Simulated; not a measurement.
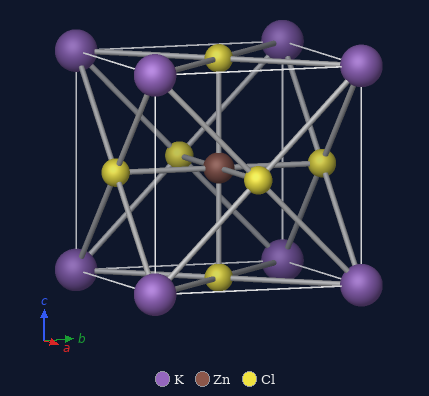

Shown here is a ball-and-stick view of the crystal, taken slightly off an axis. Atoms at the boundary of the conventional unit cell (the box) are drawn once for each face, edge or corner they touch.

KZnCl$_{3}$, cubic perovskite, space group Pm-3m (No. 221), a = 5.023 Å, b = 5.023 Å, c = 5.023 Å, α = 90.00°, β = 90.00°, γ = 90.00°. Its origin is a structure type filled with these elements by a generator (whether the compound takes this form wasn't checked). The cell was then strained or its atoms displaced on purpose. It was the input of a calculation with the program.

This one geometry was computed with an electronic-structure code (DFT, plane waves, PAW) at three levels of theory: r2SCAN, PBE and HSE06. It was relaxed with r2SCAN and then strained.

### Which level gives the highest pressure at this volume, and what does that say about its equilibrium volume?

Highest: PBE (-1.1 GPa), which points to the largest equilibrium volume. Lowest, with the smallest volume: r2SCAN (-2.6 GPa). Levels within 0.5 GPa of each other can't be told apart.

### How does the band gap change with the level of theory?

PBE: a gap of 1.36 eV, indirect; r2SCAN: a gap of 2.00 eV, indirect; HSE06: a gap of 2.83 eV, indirect.

### Collect the results in a table.

| level | cutoff (eV) | k-mesh of the run's cell | gap (eV) | pressure (GPa) |
| --- | --- | --- | --- | --- |
| r2SCAN | 500 | 6×6×6 | 2.00 | -2.6 |
| PBE | 420 | 6×6×6 | 1.36 | -1.1 |
| HSE06 | 420 | 4×4×4 | 2.83 | -1.8 |

Gaps are taken on the k-mesh, the band path or extra points of each run.

Wall-clock times with 5 atoms in the input: PBE single point, 6.8 s; r2SCAN single point, 16 s; HSE06 single point, 3.4 min. They ran on 2 threads (processor not recorded). This isn't a like-for-like benchmark. The program was a development build.
